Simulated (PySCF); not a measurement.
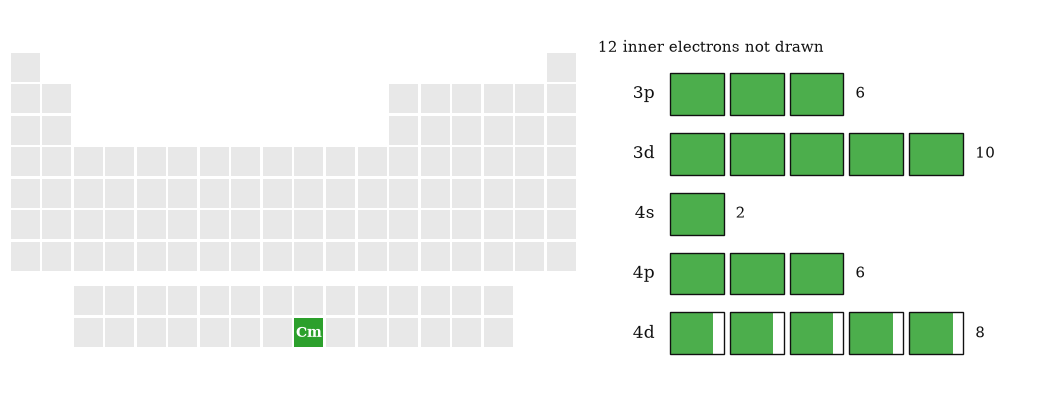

Left, the place of curium in the periodic table; right, the outer shells of the nominal configuration: a box for each of the 2l + 1 orbitals, shaded by the share of the shell that is filled, with the electron count at the right.

**Cm⁵²⁺: atomic calculation**

- system: Cm⁵²⁺, configuration 1s2 2s2 2p6 3s2 3p6 3d10 4s2 4p6 4d8, multiplicity 3.
- method: unrestricted PBEsol, even-tempered 17s12p8d4f3g, non-relativistic, point nucleus (PySCF)

### The input
```python
from pyscf import gto, scf, dft, mp, cc
mol = gto.M(atom="Cm 0 0 0", charge=52, spin=2, symmetry="D2h",
            basis=gto.etbs([(0, 17, 7.2, 2.5), (1, 12, 9.3, 2.5), (2, 8, 9.3, 2.5), (3, 4, 44, 2.7), (4, 3, 65, 2.7)]))
mf = dft.UKS(mol, xc="PBEsol")
mf.irrep_nelec = {'Ag': (8, 6), 'B1g': (2, 2), 'B2g': (2, 2), 'B3g': (2, 2), 'B1u': (3, 3), 'B2u': (3, 3), 'B3u': (3, 3)}
mf.kernel()
```

The script is an equivalent of what the driver set up; the driver started from orbitals of its own, so the log can be shorter than this script's would be, and it computed the properties (radii, ⟨L²⟩, response) afterwards. It held the occupations shell by shell, which the script's counts by irreducible representation don't always enforce.

### Log (extracts)
```
damping factor = 0
level_shift factor = 0
DIIS = <class 'pyscf.scf.diis.CDIIS'>
diis_start_cycle = 1
diis_space = 10
diis_damp = 0
SCF conv_tol = 1e-09
SCF conv_tol_grad = None
number electrons alpha = 23  beta = 21
XC functionals = PBEsol
    J. P. Perdew, A. Ruzsinszky, G. I. Csonka, O. A. Vydrov, G. E. Scuseria, L. A. Constantin, X. Zhou, and K. Burke.,  Phys. Rev. Lett. 100, 136406 (2008)
    J. P. Perdew, A. Ruzsinszky, G. I. Csonka, O. A. Vydrov, G. E. Scuseria, L. A. Constantin, X. Zhou, and K. Burke.,  Phys. Rev. Lett. 100, 136406 (2008)
cycle= 1 E= -26466.0682126823  delta_E= -0.0241  |g|= 0.0421  |ddm|= 0.137
cycle= 2 E= -26466.0682213329  delta_E= -8.65e-06  |g|= 0.00279  |ddm|= 0.00417
cycle= 3 E= -26466.0682214253  delta_E= -9.24e-08  |g|= 0.000494  |ddm|= 0.0004
cycle= 4 E= -26466.0682214269  delta_E= -1.63e-09  |g|= 7.43e-06  |ddm|= 3.59e-05
cycle= 5 E= -26466.0682214269  delta_E= -7.28e-12  |g|= 3.94e-08  |ddm|= 2.02e-07
converged SCF energy = -26466.0682214269  <S^2> = 2.0000245  2S+1 = 3.0000163
```

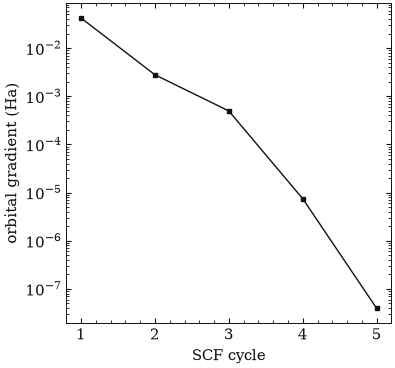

Convergence: orbital gradient against the SCF cycle. The residual falls at every step. It goes from 0.042 to 3.9×10⁻⁸ in 5 steps.

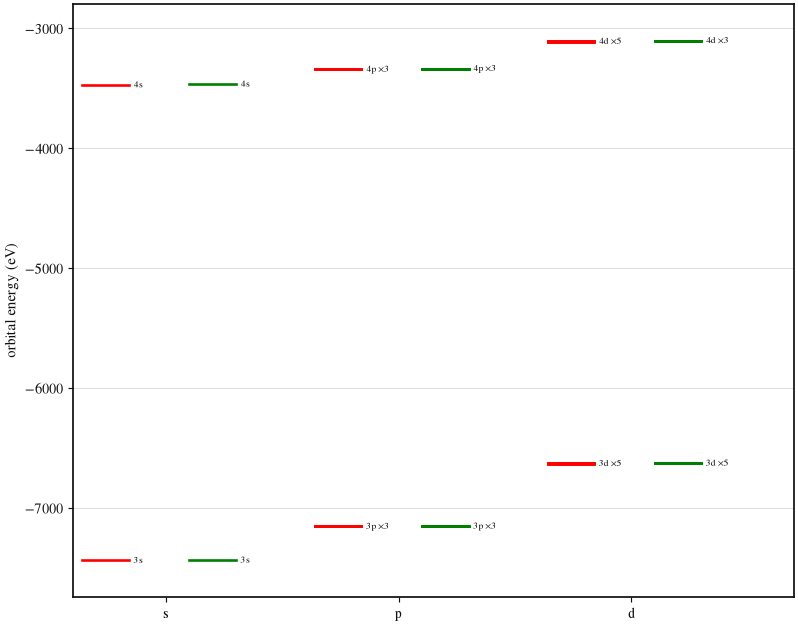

Orbital energies of the mean field, from the top down to −7438 eV, by angular momentum, α spin at the left of each column and β at the right; ×n counts the orbitals under one label. The highest filled orbital is 4d β at −3102 eV, the lowest empty one d β at −3100 eV.

### Results in brief

| quantity | value |
| --- | --- |
| outcome | converged |
| total energy | −26466.0682 hartree |
| kinetic energy | 26473.9572 hartree |
| ⟨S²⟩ | 2.000 |
| ⟨L²⟩ | 12.00 |
| SCF iterations | 5 |
| hardware | 1 CPU thread, shared host |
| CPU time | 3.6 s (integrals apart) |

### Notes

Relativity is left out, which matters for an atom this heavy.
